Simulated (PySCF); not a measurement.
Input

```
{"job": {"kind": "nmr", "xc": "PBE0", "basis": "pcSseg-1"}, "charge": 0, "multiplicity": 1}
C      2.880915     0.818342    -0.301162
C      2.309790    -0.166869     0.377135
Si     1.084541    -1.390030    -0.370508
C     -0.632674    -0.518838    -0.582346
C     -0.399303     0.595980    -1.520154
O     -0.388593     0.516841    -2.722659
C     -1.211049    -0.064921     0.753881
C     -2.633846     0.463622     0.599999
H      2.671007     0.982533    -1.346243
H      3.580788     1.505984     0.149754
H      2.565372    -0.282204     1.424187
H      1.525205    -1.867091    -1.679855
H      0.864398    -2.496424     0.568906
H     -1.293232    -1.249115    -1.056255
H     -0.168340     1.559895    -1.018293
H     -1.213817    -0.901841     1.456029
H     -0.575435     0.718715     1.174520
H     -2.655656     1.305022    -0.089830
H     -3.025595     0.793697     1.559821
H     -3.289623    -0.312620     0.210339
```

Launched as:

```sh
OMP_NUM_THREADS=1 python probes_run.py task.json out
```

Geometry: GFN2-xTB.

These are results of PBE0/pcSseg-1, SCF density, gas phase, non-relativistic (PySCF 2.14.0), not measurements.

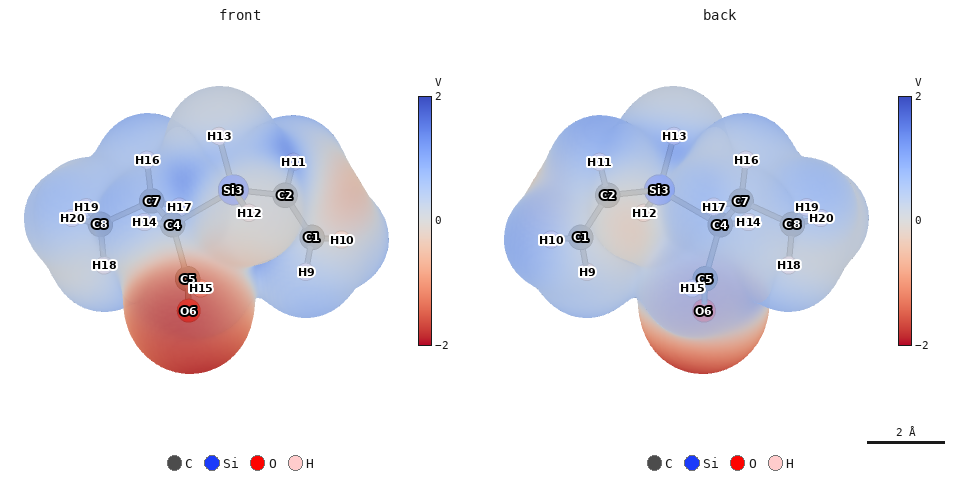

C6H12OSi (SMILES C=C[SiH2][C@H](C=O)CC). The electrostatic potential painted on the density surface at 0.002 e/bohr³, seen from the front and from behind; red is negative and blue positive.

**Where is the surface potential most negative and most positive?**

The most negative region (about −1.8 V, or −42 kcal/mol for a unit charge) lies over O6, the most positive (about +1.1 V, or +25 kcal/mol for a unit charge) over Si3. O6 is a likely acceptor of a hydrogen bond.

**What dipole moment does the calculation give?**

Its dipole moment is 3.06 D.

Run time: the PBE0/pcSseg-1 NMR shielding run behind this (20 atoms in its input) needed 44 s of wall time on one thread of Arm Neoverse V2, with a peak memory of 0.92 GiB. The host was shared with other jobs, which can slow a run.
